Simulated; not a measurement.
# Run report: SiH2F, geometry relaxation

- system: SiH2F, multiplicity 2
- method: B3LYP/def2-SVP, UKS

Figures and captions count atoms from 1; the log counts them from 0 in places.

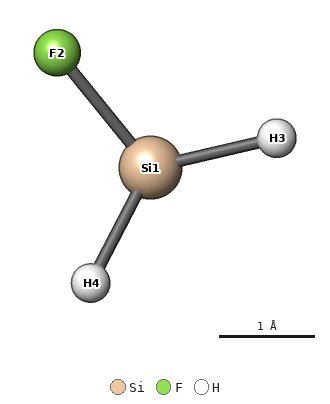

Fig. 1: The structure as given in the input (ball-and-stick view, seen on its broad side; atoms are numbered from 1 in the order of the input).

The input
```yaml
crystal:
  periodic: [false, false, false]
  atoms:
    - {symbol: Si, position_ang: [0.168900, -1.127700, 0.679900]}
    - {symbol: F, position_ang: [1.202000, -1.865200, -0.290100]}
    - {symbol: H, position_ang: [-0.748200, -2.141700, 1.231900]}
    - {symbol: H, position_ang: [0.992400, -0.434200, 1.700300]}
basis:
  gaussian:
    orbitals: def2-SVP
magnetization:
  spin_polarized: true
  initial_magnetization: 1
hamiltonian:
  xc: {name: B3LYP}
relax: {}
```

Run as:
```bash
dft run in.yaml --threads 1 --pin off --max-ram 3480MiB --events-out events.jsonl --progress --plain --runs-dir runs
```

The program's output
```
The last accepted step is kept in runs//last_step.txt (removed where the run ends without a failure and the disk answers)
Functional definition: B3LYP
  name "B3LYP"
  parameter a0 = 0.2
  parameter ax = 0.72
  parameter ac = 0.81
  exchange = (1 - a0 - ax)*slater_x + ax*b88_x + a0*exact_x
  correlation = (1 - ac)*vwn_rpa_c + ac*lyp_c
419 factors; integrals over basis functions are off by at most 2.4e-4 eV
mean field evaluation 1: about -10621.1987 eV, gradient 2.1e1 eV
mean field evaluation 2: about -10618.7271 eV, gradient 3.6e1 eV
mean field evaluation 4: about -10622.5984 eV, gradient 2.8e-1 eV
mean field evaluation 8: about -10622.5999 eV, gradient 5.1e-3 eV
mean field -10622.59988601 eV, -390.3733455539 hartree, gradient 3.2e-5 eV, S^2 0.751017; 0 other end points of the search recorded, 0 dependent functions left out
the calculation of the forces begins
reference -10622.60006685 eV, -390.3733521996 hartree; 13, 12 occupied and 29, 30 virtual orbitals, 419 factors
relax step   1: F+E_penalty+E_count = -10622.59988601 eV  Δ(F+E_penalty+E_count) = +0.000e0 eV  max|allowed force component| = 8.612e-1 eV/Å  Δτ_max = 0.0000 Å  (22 SCF iters, accepted)
these checks for a lower state are left out or cut short: starts, cluster_reference, orbital_swaps, neighbouring_geometries, increment
419 factors; integrals over basis functions are off by at most 2.4e-4 eV
mean field evaluation 16: about -10622.6291 eV, gradient 1.2e-2 eV
mean field -10622.62913899 eV, -390.3744205814 hartree, gradient 9.4e-6 eV, S^2 0.751029; 0 other end points of the search recorded, 0 dependent functions left out
the calculation of the forces begins
reference -10622.62932021 eV, -390.3744272409 hartree; 13, 12 occupied and 29, 30 virtual orbitals, 419 factors
relax step   2: F+E_penalty+E_count = -10622.62913899 eV  Δ(F+E_penalty+E_count) = -2.925e-2 eV  max|allowed force component| = 4.500e-1 eV/Å  Δτ_max = 0.0334 Å  (23 SCF iters, accepted)
these checks for a lower state are left out or cut short: starts, cluster_reference, orbital_swaps, neighbouring_geometries, increment
419 factors; integrals over basis functions are off by at most 2.5e-4 eV
mean field -10622.63627215 eV, -390.3746827199 hartree, gradient 1.7e-5 eV, S^2 0.751029; 0 other end points of the search recorded, 0 dependent functions left out
the calculation of the forces begins
reference -10622.63645364 eV, -390.3746893895 hartree; 13, 12 occupied and 29, 30 virtual orbitals, 419 factors
relax step   3: F+E_penalty+E_count = -10622.63627215 eV  Δ(F+E_penalty+E_count) = -7.133e-3 eV  max|allowed force component| = 1.049e-1 eV/Å  Δτ_max = 0.0208 Å  (22 SCF iters, accepted)
these checks for a lower state are left out or cut short: starts, cluster_reference, orbital_swaps, neighbouring_geometries, increment
419 factors; integrals over basis functions are off by at most 2.4e-4 eV
mean field -10622.63605852 eV, -390.3746748691 hartree, gradient 1.1e-5 eV, S^2 0.751043; 0 other end points of the search recorded, 0 dependent functions left out
the calculation of the forces begins
reference -10622.63623888 eV, -390.3746814974 hartree; 13, 12 occupied and 29, 30 virtual orbitals, 419 factors
relax step   4: F+E_penalty+E_count = -10622.63605852 eV  Δ(F+E_penalty+E_count) = +2.136e-4 eV  max|allowed force component| = 1.164e-1 eV/Å  Δτ_max = 0.0151 Å  (23 SCF iters, rejected (line search))
these checks for a lower state are left out or cut short: starts, cluster_reference, orbital_swaps, neighbouring_geometries, increment
419 factors; integrals over basis functions are off by at most 2.4e-4 eV
mean field evaluation 32: about -10622.6370 eV, gradient 2.4e-5 eV
mean field -10622.63695738 eV, -390.3747079018 hartree, gradient 2.3e-5 eV, S^2 0.751035; 0 other end points of the search recorded, 0 dependent functions left out
the calculation of the forces begins
reference -10622.63713839 eV, -390.3747145536 hartree; 13, 12 occupied and 29, 30 virtual orbitals, 419 factors
relax step   5: F+E_penalty+E_count = -10622.63695738 eV  Δ(F+E_penalty+E_count) = -6.852e-4 eV  max|allowed force component| = 6.694e-3 eV/Å  Δτ_max = 0.0074 Å  (22 SCF iters, accepted)
```

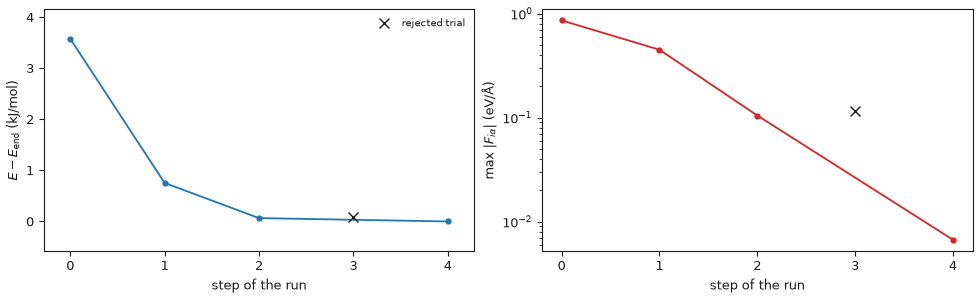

Fig. 2: Progress of the relaxation, step by step (the first geometry is step 0 here and step 1 in the log).

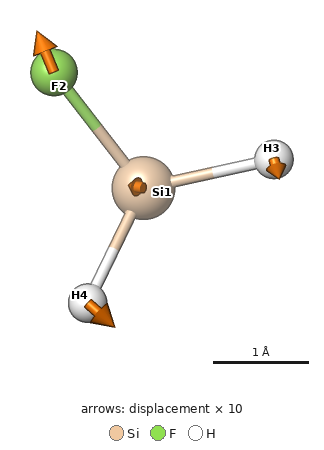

Fig. 3: The starting structure with the displacements as orange arrows, magnified 10 times (ball-and-stick view, seen on its broad side). The two geometries are laid on each other by the best rigid fit. Over 4 geometry steps the energy falls by 3.58 kJ/mol. The largest force component goes from 0.86 to 0.0067 eV/Å. The line search rejected the trial step at point 3 (counted from 0) and went back. The largest move after the best rigid fit is that of F2, 0.048 Å. Largest moves by element: F 0.048 Å, H 0.040 Å, Si 0.022 Å. Distances before and after: Si1–F2 1.598 → 1.633 Å, Si1–H3 1.474 → 1.498 Å, Si1–H4 1.483 → 1.498 Å. Among the angles that change: H3–Si1–H4 114.2° → 110.9°, F2–Si1–H4 105.9° → 108.2°. (Atoms are counted from 1 in the order of the input.)

```
419 factors; integrals over basis functions are off by at most 2.4e-4 eV
mean field -10622.63695738 eV, -390.3747079018 hartree, gradient 2.3e-5 eV, S^2 0.751035; 1 other end points of the search recorded, 0 dependent functions left out
the calculation of the forces begins
reference -10622.63713839 eV, -390.3747145536 hartree; 13, 12 occupied and 29, 30 virtual orbitals, 419 factors
Total energy: -10622.63713839 eV, -390.3747145536 hartree
Atom 0 at     0.176018    -1.115286     0.663720 Å, force    -0.006694    -0.001378     0.002067 eV/Å
Atom 1 at     1.216280    -1.887527    -0.330765 Å, force     0.001765     0.001652     0.003233 eV/Å
Atom 2 at    -0.747690    -2.135100     1.255776 Å, force     0.005287     0.004948    -0.001070 eV/Å
Atom 3 at     0.970492    -0.430887     1.733269 Å, force    -0.000359    -0.005222    -0.004229 eV/Å
Dipole moment:    -0.186757     0.142665     0.165667 e Å
```

Trajectory as extended XYZ (Å, eV, eV/Å), 5 frames, from step=1 to step=5
```
4
Properties=species:S:1:pos:R:3:forces:R:3 step=1 energy=-10622.59989
Si    0.1689   -1.1277    0.6799   -0.5585   0.7983   0.3050
F     1.2020   -1.8652   -0.2901    0.7821  -0.6405  -0.8612
H    -0.7482   -2.1417    1.2319   -0.2247  -0.2548   0.2584
H     0.9924   -0.4342    1.7003    0.0011   0.0969   0.2977
4
Properties=species:S:1:pos:R:3:forces:R:3 step=2 energy=-10622.62914
Si    0.1749   -1.1174    0.6584   -0.3460   0.3518   0.3615
F     1.2098   -1.8800   -0.3157    0.4286  -0.3312  -0.4501
H    -0.7409   -2.1323    1.2536   -0.0907  -0.0758   0.0395
H     0.9713   -0.4391    1.7257    0.0081   0.0552   0.0490
4
Properties=species:S:1:pos:R:3:forces:R:3 step=3 energy=-10622.63627
Si    0.1808   -1.1202    0.6663   -0.1049   0.0790   0.0290
F     1.2158   -1.8869   -0.3344    0.0531  -0.0417  -0.0093
H    -0.7520   -2.1355    1.2553    0.0480   0.0083  -0.0026
H     0.9705   -0.4262    1.7348    0.0038  -0.0456  -0.0171
4
Properties=species:S:1:pos:R:3:forces:R:3 step=4 energy=-10622.63606 accepted=F
Si    0.1699   -1.1098    0.6664    0.1164  -0.1029  -0.0919
F     1.2149   -1.8880   -0.3238   -0.0654   0.0633   0.0253
H    -0.7458   -2.1394    1.2505   -0.0306   0.0172   0.0319
H     0.9761   -0.4316    1.7289   -0.0204   0.0224   0.0348
4
Properties=species:S:1:pos:R:3:forces:R:3 step=5 energy=-10622.63696
Si    0.1760   -1.1153    0.6637   -0.0067  -0.0014   0.0021
F     1.2163   -1.8875   -0.3308    0.0018   0.0017   0.0032
H    -0.7477   -2.1351    1.2558    0.0053   0.0049  -0.0011
H     0.9705   -0.4309    1.7333   -0.0004  -0.0052  -0.0042
```

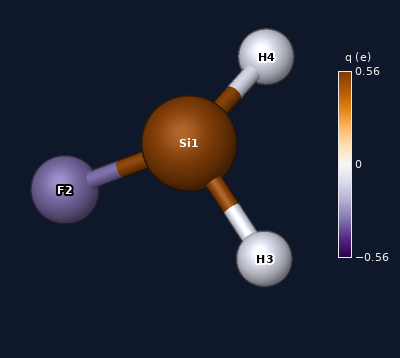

Fig. 4: Mulliken charges, as the colour of each atom (ball-and-stick view, seen at a tilt; atoms are numbered from 1 in the order of the input). By element: Si +0.53, F −0.34 and H −0.09 e.

Summary

```tsv
quantity	value
outcome	converged
total energy	−390.374715 hartree
basis functions	42
largest force	0.007 eV/Å
⟨S²⟩	0.751
SCF solution under orbital rotations	stable
dipole moment	1.38 D
hardware	1 thread of Arm Neoverse N1, 24 GiB of memory available, shared host
wall time	9.9 s
peak memory	0.11 GiB
```
